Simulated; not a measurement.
Molecular dynamics of CH7BBrN (part 1 of 3)

The run: molecular dynamics of CH7BBrN. Method and program: RHF/def2-mTZVP.

It belongs to a series of runs on one base structure; here: dynamics from the highest image of the converged band. Figures and captions count atoms from 1; the log counts them from 0 in places.

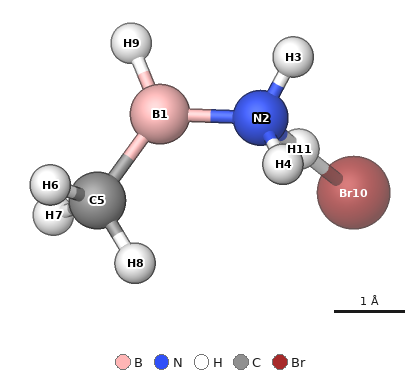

Fig. 1: The input geometry (ball-and-stick view, seen at a tilt; atoms are numbered from 1 in the order of the input). Bond lengths as drawn: Br–H 1.72 Å, B–C 1.56 Å, B–H 1.18 Å, B–N 1.47 Å, C–H 1.08 to 1.09 Å and H–N 1.00 to 1.28 Å.

## The input
```yaml
crystal:
  periodic: [false, false, false]
  atoms:
    - { symbol: B, position_ang: [0.066757, -0.253088, 0.13443] }
    - { symbol: "N", position_ang: [-0.015161, 0.270844, 1.503828] }
    - { symbol: H, position_ang: [-0.77762, -0.054483, 2.067263] }
    - { symbol: H, position_ang: [0.833721, 0.27484, 2.038234] }
    - { symbol: C, position_ang: [1.416756, -0.23393, -0.649924] }
    - { symbol: H, position_ang: [1.749708, -1.257234, -0.817854] }
    - { symbol: H, position_ang: [1.279962, 0.198962, -1.635257] }
    - { symbol: H, position_ang: [2.217373, 0.301232, -0.152873] }
    - { symbol: H, position_ang: [-0.944073, -0.659539, -0.325246] }
    - { symbol: Br, position_ang: [-0.541943, 3.218453, 1.370822] }
    - { symbol: H, position_ang: [-0.254083, 1.527342, 1.422177] }
basis:
  gaussian: { orbitals: def2-mTZVP }
hamiltonian:
  xc: hf
md:
  timestep: 0.5
  n_steps: 200
  ensemble: nve
  temperature: 100.0
  initial_velocities: maxwell_boltzmann
  seed: 5497
```

Run on 2 threads of Arm Neoverse V1, 24 GiB of memory available, shared host.

Launch command:
```bash
dft run input.yaml --threads 2 --pin off --max-ram 3072MiB --backend cpu --events-out ev --progress --plain --runs-dir out
```

## Output
```
Engine: dft, aarch64-unknown-linux-gnu
Functional definition: HF
  exchange = exact_x
  correlation = 0
1154 factors; integrals over basis functions are off by at most 4.7e-4 eV
mean field evaluation 1: about -73292.0184 eV, gradient 3.5e1 eV
mean field evaluation 2: about -73292.1745 eV, gradient 3.5e1 eV
mean field evaluation 4: about -73295.2352 eV, gradient 3.1e0 eV
mean field evaluation 8: about -73295.2720 eV, gradient 2.3e-1 eV
mean field -73295.27222765 eV, -2693.5515730464 hartree, gradient 2.5e-5 eV, S^2 0.000000; 0 other end points of the search recorded, 0 dependent functions left out
the calculation of the forces begins
reference -73295.27222765 eV, -2693.5515730464 hartree; 30, 30 occupied and 84, 84 virtual orbitals, 1154 factors
md step     0: t =     0.00 fs  T =   100.0 K  F+E_penalty+E_count = -73295.27222765 eV  E_kin = 0.116334 eV  conserved = -73295.15589365 eV  (36 SCF iters)
these checks for a lower state are left out or cut short: starts, cluster_reference, orbital_swaps, neighbouring_geometries, increment
1154 factors; integrals over basis functions are off by at most 4.8e-4 eV
mean field evaluation 16: about -73295.2672 eV, gradient 1.7e-3 eV
mean field -73295.26717171 eV, -2693.5513872440 hartree, gradient 2.5e-5 eV, S^2 0.000000; 0 other end points of the search recorded, 0 dependent functions left out
the calculation of the forces begins
reference -73295.26717171 eV, -2693.5513872440 hartree; 30, 30 occupied and 84, 84 virtual orbitals, 1154 factors
md step     1: t =     0.50 fs  T =    95.7 K  F+E_penalty+E_count = -73295.26717171 eV  E_kin = 0.111386 eV  conserved = -73295.15578614 eV  (27 SCF iters)
[... from here on the SCF iterations and repeated set-up lines of each step are left out, up to the last step ...]
md step     2: t =     1.00 fs  T =    84.4 K  F+E_penalty+E_count = -73295.25371857 eV  E_kin = 0.098207 eV  conserved = -73295.15551171 eV  (27 SCF iters)
md step     3: t =     1.50 fs  T =    69.6 K  F+E_penalty+E_count = -73295.23615721 eV  E_kin = 0.080982 eV  conserved = -73295.15517482 eV  (26 SCF iters)
md step     4: t =     2.00 fs  T =    55.7 K  F+E_penalty+E_count = -73295.21975471 eV  E_kin = 0.064855 eV  conserved = -73295.15489998 eV  (26 SCF iters)
md step     5: t =     2.50 fs  T =    46.4 K  F+E_penalty+E_count = -73295.20880995 eV  E_kin = 0.054025 eV  conserved = -73295.15478472 eV  (26 SCF iters)
md step     6: t =     3.00 fs  T =    43.2 K  F+E_penalty+E_count = -73295.20513434 eV  E_kin = 0.050274 eV  conserved = -73295.15486068 eV  (27 SCF iters)
md step     7: t =     3.50 fs  T =    45.1 K  F+E_penalty+E_count = -73295.20756134 eV  E_kin = 0.052481 eV  conserved = -73295.15508067 eV  (27 SCF iters)
md step     8: t =     4.00 fs  T =    49.3 K  F+E_penalty+E_count = -73295.21268012 eV  E_kin = 0.057340 eV  conserved = -73295.15533966 eV  (27 SCF iters)
md step     9: t =     4.50 fs  T =    52.4 K  F+E_penalty+E_count = -73295.21646853 eV  E_kin = 0.060948 eV  conserved = -73295.15552004 eV  (27 SCF iters)
md step    10: t =     5.00 fs  T =    52.1 K  F+E_penalty+E_count = -73295.21612568 eV  E_kin = 0.060585 eV  conserved = -73295.15554072 eV  (27 SCF iters)
md step    11: t =     5.50 fs  T =    48.1 K  F+E_penalty+E_count = -73295.21133067 eV  E_kin = 0.055938 eV  conserved = -73295.15539292 eV  (27 SCF iters)
md step    12: t =     6.00 fs  T =    42.3 K  F+E_penalty+E_count = -73295.20437314 eV  E_kin = 0.049226 eV  conserved = -73295.15514666 eV  (27 SCF iters)
md step    13: t =     6.50 fs  T =    38.0 K  F+E_penalty+E_count = -73295.19906738 eV  E_kin = 0.044149 eV  conserved = -73295.15491847 eV  (26 SCF iters)
md step    14: t =     7.00 fs  T =    37.9 K  F+E_penalty+E_count = -73295.19895700 eV  E_kin = 0.044146 eV  conserved = -73295.15481110 eV  (26 SCF iters)
md step    15: t =     7.50 fs  T =    43.7 K  F+E_penalty+E_count = -73295.20573130 eV  E_kin = 0.050871 eV  conserved = -73295.15486073 eV  (26 SCF iters)
md step    16: t =     8.00 fs  T =    54.7 K  F+E_penalty+E_count = -73295.21864797 eV  E_kin = 0.063619 eV  conserved = -73295.15502866 eV  (26 SCF iters)
md step    17: t =     8.50 fs  T =    68.7 K  F+E_penalty+E_count = -73295.23510174 eV  E_kin = 0.079865 eV  conserved = -73295.15523670 eV  (27 SCF iters)
md step    18: t =     9.00 fs  T =    82.9 K  F+E_penalty+E_count = -73295.25182388 eV  E_kin = 0.096411 eV  conserved = -73295.15541276 eV  (27 SCF iters)
md step    19: t =     9.50 fs  T =    95.0 K  F+E_penalty+E_count = -73295.26602664 eV  E_kin = 0.110511 eV  conserved = -73295.15551515 eV  (33 SCF iters)
md step    20: t =    10.00 fs  T =   103.6 K  F+E_penalty+E_count = -73295.27609607 eV  E_kin = 0.120563 eV  conserved = -73295.15553280 eV  (34 SCF iters)
md step    21: t =    10.50 fs  T =   108.6 K  F+E_penalty+E_count = -73295.28179483 eV  E_kin = 0.126319 eV  conserved = -73295.15547629 eV  (34 SCF iters)
md step    22: t =    11.00 fs  T =   110.7 K  F+E_penalty+E_count = -73295.28409641 eV  E_kin = 0.128724 eV  conserved = -73295.15537252 eV  (34 SCF iters)
md step    23: t =    11.50 fs  T =   111.3 K  F+E_penalty+E_count = -73295.28474432 eV  E_kin = 0.129482 eV  conserved = -73295.15526217 eV  (34 SCF iters)
md step    24: t =    12.00 fs  T =   112.1 K  F+E_penalty+E_count = -73295.28559030 eV  E_kin = 0.130395 eV  conserved = -73295.15519491 eV  (34 SCF iters)
md step    25: t =    12.50 fs  T =   114.0 K  F+E_penalty+E_count = -73295.28782549 eV  E_kin = 0.132615 eV  conserved = -73295.15521041 eV  (37 SCF iters)
md step    26: t =    13.00 fs  T =   117.0 K  F+E_penalty+E_count = -73295.29139096 eV  E_kin = 0.136078 eV  conserved = -73295.15531326 eV  (34 SCF iters)
md step    27: t =    13.50 fs  T =   119.9 K  F+E_penalty+E_count = -73295.29493560 eV  E_kin = 0.139476 eV  conserved = -73295.15545937 eV  (34 SCF iters)
md step    28: t =    14.00 fs  T =   121.1 K  F+E_penalty+E_count = -73295.29649567 eV  E_kin = 0.140922 eV  conserved = -73295.15557349 eV  (34 SCF iters)
md step    29: t =    14.50 fs  T =   119.5 K  F+E_penalty+E_count = -73295.29461460 eV  E_kin = 0.139021 eV  conserved = -73295.15559364 eV  (34 SCF iters)
md step    30: t =    15.00 fs  T =   115.0 K  F+E_penalty+E_count = -73295.28924753 eV  E_kin = 0.133738 eV  conserved = -73295.15550964 eV  (34 SCF iters)
md step    31: t =    15.50 fs  T =   108.8 K  F+E_penalty+E_count = -73295.28189631 eV  E_kin = 0.126533 eV  conserved = -73295.15536308 eV  (34 SCF iters)
md step    32: t =    16.00 fs  T =   103.0 K  F+E_penalty+E_count = -73295.27498400 eV  E_kin = 0.119773 eV  conserved = -73295.15521064 eV  (33 SCF iters)
md step    33: t =    16.50 fs  T =    99.6 K  F+E_penalty+E_count = -73295.27099913 eV  E_kin = 0.115910 eV  conserved = -73295.15508919 eV  (34 SCF iters)
md step    34: t =    17.00 fs  T =   100.5 K  F+E_penalty+E_count = -73295.27191894 eV  E_kin = 0.116906 eV  conserved = -73295.15501284 eV  (27 SCF iters)
md step    35: t =    17.50 fs  T =   106.6 K  F+E_penalty+E_count = -73295.27897345 eV  E_kin = 0.123982 eV  conserved = -73295.15499101 eV  (26 SCF iters)
md step    36: t =    18.00 fs  T =   118.2 K  F+E_penalty+E_count = -73295.29250208 eV  E_kin = 0.137465 eV  conserved = -73295.15503678 eV  (26 SCF iters)
md step    37: t =    18.50 fs  T =   134.6 K  F+E_penalty+E_count = -73295.31176995 eV  E_kin = 0.156613 eV  conserved = -73295.15515705 eV  (26 SCF iters)
md step    38: t =    19.00 fs  T =   154.3 K  F+E_penalty+E_count = -73295.33487178 eV  E_kin = 0.179532 eV  conserved = -73295.15533968 eV  (26 SCF iters)
md step    39: t =    19.50 fs  T =   174.8 K  F+E_penalty+E_count = -73295.35890714 eV  E_kin = 0.203354 eV  conserved = -73295.15555333 eV  (33 SCF iters)
md step    40: t =    20.00 fs  T =   193.1 K  F+E_penalty+E_count = -73295.38044968 eV  E_kin = 0.224693 eV  conserved = -73295.15575711 eV  (34 SCF iters)
md step    41: t =    20.50 fs  T =   206.5 K  F+E_penalty+E_count = -73295.39618268 eV  E_kin = 0.240272 eV  conserved = -73295.15591048 eV  (34 SCF iters)
md step    42: t =    21.00 fs  T =   212.8 K  F+E_penalty+E_count = -73295.40355552 eV  E_kin = 0.247577 eV  conserved = -73295.15597813 eV  (33 SCF iters)
md step    43: t =    21.50 fs  T =   211.0 K  F+E_penalty+E_count = -73295.40137301 eV  E_kin = 0.245440 eV  conserved = -73295.15593321 eV  (34 SCF iters)
md step    44: t =    22.00 fs  T =   201.6 K  F+E_penalty+E_count = -73295.39024290 eV  E_kin = 0.234478 eV  conserved = -73295.15576519 eV  (34 SCF iters)
md step    45: t =    22.50 fs  T =   186.7 K  F+E_penalty+E_count = -73295.37274388 eV  E_kin = 0.217251 eV  conserved = -73295.15549279 eV  (34 SCF iters)
md step    46: t =    23.00 fs  T =   170.1 K  F+E_penalty+E_count = -73295.35311474 eV  E_kin = 0.197941 eV  conserved = -73295.15517361 eV  (34 SCF iters)
md step    47: t =    23.50 fs  T =   156.0 K  F+E_penalty+E_count = -73295.33632840 eV  E_kin = 0.181431 eV  conserved = -73295.15489779 eV  (26 SCF iters)
md step    48: t =    24.00 fs  T =   147.8 K  F+E_penalty+E_count = -73295.32667332 eV  E_kin = 0.171917 eV  conserved = -73295.15475667 eV  (26 SCF iters)
md step    49: t =    24.50 fs  T =   147.5 K  F+E_penalty+E_count = -73295.32634062 eV  E_kin = 0.171545 eV  conserved = -73295.15479541 eV  (37 SCF iters)
md step    50: t =    25.00 fs  T =   154.5 K  F+E_penalty+E_count = -73295.33473517 eV  E_kin = 0.179754 eV  conserved = -73295.15498111 eV  (25 SCF iters)
md step    51: t =    25.50 fs  T =   166.6 K  F+E_penalty+E_count = -73295.34898016 eV  E_kin = 0.193764 eV  conserved = -73295.15521648 eV  (25 SCF iters)
md step    52: t =    26.00 fs  T =   180.5 K  F+E_penalty+E_count = -73295.36540176 eV  E_kin = 0.210006 eV  conserved = -73295.15539587 eV  (25 SCF iters)
md step    53: t =    26.50 fs  T =   194.0 K  F+E_penalty+E_count = -73295.38116370 eV  E_kin = 0.225702 eV  conserved = -73295.15546200 eV  (33 SCF iters)
md step    54: t =    27.00 fs  T =   206.1 K  F+E_penalty+E_count = -73295.39518765 eV  E_kin = 0.239760 eV  conserved = -73295.15542720 eV  (33 SCF iters)
md step    55: t =    27.50 fs  T =   217.2 K  F+E_penalty+E_count = -73295.40801096 eV  E_kin = 0.252657 eV  conserved = -73295.15535435 eV  (33 SCF iters)
md step    56: t =    28.00 fs  T =   228.2 K  F+E_penalty+E_count = -73295.42084596 eV  E_kin = 0.265529 eV  conserved = -73295.15531687 eV  (34 SCF iters)
md step    57: t =    28.50 fs  T =   239.9 K  F+E_penalty+E_count = -73295.43444377 eV  E_kin = 0.279083 eV  conserved = -73295.15536084 eV  (33 SCF iters)
md step    58: t =    29.00 fs  T =   251.8 K  F+E_penalty+E_count = -73295.44835739 eV  E_kin = 0.292874 eV  conserved = -73295.15548313 eV  (34 SCF iters)
md step    59: t =    29.50 fs  T =   262.5 K  F+E_penalty+E_count = -73295.46095191 eV  E_kin = 0.305319 eV  conserved = -73295.15563329 eV  (33 SCF iters)
md step    60: t =    30.00 fs  T =   270.3 K  F+E_penalty+E_count = -73295.47014607 eV  E_kin = 0.314408 eV  conserved = -73295.15573779 eV  (34 SCF iters)
md step    61: t =    30.50 fs  T =   274.0 K  F+E_penalty+E_count = -73295.47452195 eV  E_kin = 0.318786 eV  conserved = -73295.15573633 eV  (34 SCF iters)
md step    62: t =    31.00 fs  T =   273.9 K  F+E_penalty+E_count = -73295.47425080 eV  E_kin = 0.318638 eV  conserved = -73295.15561280 eV  (34 SCF iters)
md step    63: t =    31.50 fs  T =   271.6 K  F+E_penalty+E_count = -73295.47135614 eV  E_kin = 0.315951 eV  conserved = -73295.15540558 eV  (33 SCF iters)
md step    64: t =    32.00 fs  T =   269.9 K  F+E_penalty+E_count = -73295.46913770 eV  E_kin = 0.313944 eV  conserved = -73295.15519384 eV  (26 SCF iters)
md step    65: t =    32.50 fs  T =   271.5 K  F+E_penalty+E_count = -73295.47094315 eV  E_kin = 0.315875 eV  conserved = -73295.15506834 eV  (26 SCF iters)
md step    66: t =    33.00 fs  T =   278.2 K  F+E_penalty+E_count = -73295.47874218 eV  E_kin = 0.323647 eV  conserved = -73295.15509474 eV  (25 SCF iters)
md step    67: t =    33.50 fs  T =   289.5 K  F+E_penalty+E_count = -73295.49208764 eV  E_kin = 0.336807 eV  conserved = -73295.15528032 eV  (26 SCF iters)
md step    68: t =    34.00 fs  T =   302.9 K  F+E_penalty+E_count = -73295.50799283 eV  E_kin = 0.352431 eV  conserved = -73295.15556201 eV  (26 SCF iters)
md step    69: t =    34.50 fs  T =   314.7 K  F+E_penalty+E_count = -73295.52190972 eV  E_kin = 0.366079 eV  conserved = -73295.15583057 eV  (34 SCF iters)
md step    70: t =    35.00 fs  T =   321.0 K  F+E_penalty+E_count = -73295.52943898 eV  E_kin = 0.373459 eV  conserved = -73295.15598009 eV  (34 SCF iters)
md step    71: t =    35.50 fs  T =   319.8 K  F+E_penalty+E_count = -73295.52801300 eV  E_kin = 0.372061 eV  conserved = -73295.15595213 eV  (33 SCF iters)
md step    72: t =    36.00 fs  T =   311.3 K  F+E_penalty+E_count = -73295.51785931 eV  E_kin = 0.362108 eV  conserved = -73295.15575174 eV  (34 SCF iters)
md step    73: t =    36.50 fs  T =   297.9 K  F+E_penalty+E_count = -73295.50196786 eV  E_kin = 0.346532 eV  conserved = -73295.15543626 eV  (27 SCF iters)
md step    74: t =    37.00 fs  T =   283.8 K  F+E_penalty+E_count = -73295.48520912 eV  E_kin = 0.330118 eV  conserved = -73295.15509152 eV  (36 SCF iters)
md step    75: t =    37.50 fs  T =   273.5 K  F+E_penalty+E_count = -73295.47296993 eV  E_kin = 0.318162 eV  conserved = -73295.15480761 eV  (26 SCF iters)
md step    76: t =    38.00 fs  T =   270.8 K  F+E_penalty+E_count = -73295.46970594 eV  E_kin = 0.315048 eV  conserved = -73295.15465779 eV  (26 SCF iters)
md step    77: t =    38.50 fs  T =   277.7 K  F+E_penalty+E_count = -73295.47776625 eV  E_kin = 0.323086 eV  conserved = -73295.15468027 eV  (26 SCF iters)
md step    78: t =    39.00 fs  T =   293.9 K  F+E_penalty+E_count = -73295.49678703 eV  E_kin = 0.341921 eV  conserved = -73295.15486642 eV  (26 SCF iters)
md step    79: t =    39.50 fs  T =   316.9 K  F+E_penalty+E_count = -73295.52383780 eV  E_kin = 0.368676 eV  conserved = -73295.15516192 eV  (27 SCF iters)
md step    80: t =    40.00 fs  T =   342.8 K  F+E_penalty+E_count = -73295.55428617 eV  E_kin = 0.398799 eV  conserved = -73295.15548675 eV  (34 SCF iters)
md step    81: t =    40.50 fs  T =   367.3 K  F+E_penalty+E_count = -73295.58305723 eV  E_kin = 0.427289 eV  conserved = -73295.15576859 eV  (34 SCF iters)
md step    82: t =    41.00 fs  T =   386.6 K  F+E_penalty+E_count = -73295.60577473 eV  E_kin = 0.449805 eV  conserved = -73295.15596967 eV  (34 SCF iters)
md step    83: t =    41.50 fs  T =   398.3 K  F+E_penalty+E_count = -73295.61938583 eV  E_kin = 0.463302 eV  conserved = -73295.15608405 eV  (34 SCF iters)
md step    84: t =    42.00 fs  T =   400.7 K  F+E_penalty+E_count = -73295.62229855 eV  E_kin = 0.466190 eV  conserved = -73295.15610839 eV  (33 SCF iters)
md step    85: t =    42.50 fs  T =   394.1 K  F+E_penalty+E_count = -73295.61444886 eV  E_kin = 0.458431 eV  conserved = -73295.15601787 eV  (32 SCF iters)
md step    86: t =    43.00 fs  T =   379.8 K  F+E_penalty+E_count = -73295.59762593 eV  E_kin = 0.441842 eV  conserved = -73295.15578401 eV  (34 SCF iters)
md step    87: t =    43.50 fs  T =   361.4 K  F+E_penalty+E_count = -73295.57580110 eV  E_kin = 0.420376 eV  conserved = -73295.15542530 eV  (34 SCF iters)
md step    88: t =    44.00 fs  T =   343.6 K  F+E_penalty+E_count = -73295.55474775 eV  E_kin = 0.399708 eV  conserved = -73295.15504006 eV  (26 SCF iters)
md step    89: t =    44.50 fs  T =   331.6 K  F+E_penalty+E_count = -73295.54051288 eV  E_kin = 0.385738 eV  conserved = -73295.15477523 eV  (26 SCF iters)
md step    90: t =    45.00 fs  T =   328.8 K  F+E_penalty+E_count = -73295.53720926 eV  E_kin = 0.382465 eV  conserved = -73295.15474418 eV  (26 SCF iters)
md step    91: t =    45.50 fs  T =   335.6 K  F+E_penalty+E_count = -73295.54532595 eV  E_kin = 0.390371 eV  conserved = -73295.15495538 eV  (26 SCF iters)
md step    92: t =    46.00 fs  T =   349.2 K  F+E_penalty+E_count = -73295.56158877 eV  E_kin = 0.406279 eV  conserved = -73295.15531007 eV  (26 SCF iters)
md step    93: t =    46.50 fs  T =   365.1 K  F+E_penalty+E_count = -73295.58042314 eV  E_kin = 0.424758 eV  conserved = -73295.15566467 eV  (26 SCF iters)
md step    94: t =    47.00 fs  T =   378.4 K  F+E_penalty+E_count = -73295.59612898 eV  E_kin = 0.440225 eV  conserved = -73295.15590395 eV  (33 SCF iters)
md step    95: t =    47.50 fs  T =   385.7 K  F+E_penalty+E_count = -73295.60469213 eV  E_kin = 0.448716 eV  conserved = -73295.15597609 eV  (34 SCF iters)
md step    96: t =    48.00 fs  T =   385.8 K  F+E_penalty+E_count = -73295.60467390 eV  E_kin = 0.448788 eV  conserved = -73295.15588543 eV  (34 SCF iters)
md step    97: t =    48.50 fs  T =   379.6 K  F+E_penalty+E_count = -73295.59723158 eV  E_kin = 0.441562 eV  conserved = -73295.15566938 eV  (34 SCF iters)
md step    98: t =    49.00 fs  T =   369.8 K  F+E_penalty+E_count = -73295.58557786 eV  E_kin = 0.430194 eV  conserved = -73295.15538408 eV  (35 SCF iters)
md step    99: t =    49.50 fs  T =   360.2 K  F+E_penalty+E_count = -73295.57409155 eV  E_kin = 0.418990 eV  conserved = -73295.15510188 eV  (26 SCF iters)
md step   100: t =    50.00 fs  T =   354.4 K  F+E_penalty+E_count = -73295.56714955 eV  E_kin = 0.412245 eV  conserved = -73295.15490428 eV  (26 SCF iters)
md step   101: t =    50.50 fs  T =   355.0 K  F+E_penalty+E_count = -73295.56782741 eV  E_kin = 0.412971 eV  conserved = -73295.15485677 eV  (26 SCF iters)
md step   102: t =    51.00 fs  T =   362.7 K  F+E_penalty+E_count = -73295.57687610 eV  E_kin = 0.421902 eV  conserved = -73295.15497381 eV  (25 SCF iters)
md step   103: t =    51.50 fs  T =   375.9 K  F+E_penalty+E_count = -73295.59249610 eV  E_kin = 0.437291 eV  conserved = -73295.15520472 eV  (26 SCF iters)
md step   104: t =    52.00 fs  T =   391.7 K  F+E_penalty+E_count = -73295.61111098 eV  E_kin = 0.455652 eV  conserved = -73295.15545864 eV  (25 SCF iters)
md step   105: t =    52.50 fs  T =   406.7 K  F+E_penalty+E_count = -73295.62876324 eV  E_kin = 0.473110 eV  conserved = -73295.15565363 eV  (27 SCF iters)
md step   106: t =    53.00 fs  T =   418.3 K  F+E_penalty+E_count = -73295.64239561 eV  E_kin = 0.486641 eV  conserved = -73295.15575460 eV  (26 SCF iters)
```

The run behind this (11 atoms in its input) took 5.9 min (wall time) on 2 threads of Arm Neoverse V1. The machine was shared with other jobs. The program was a development build.
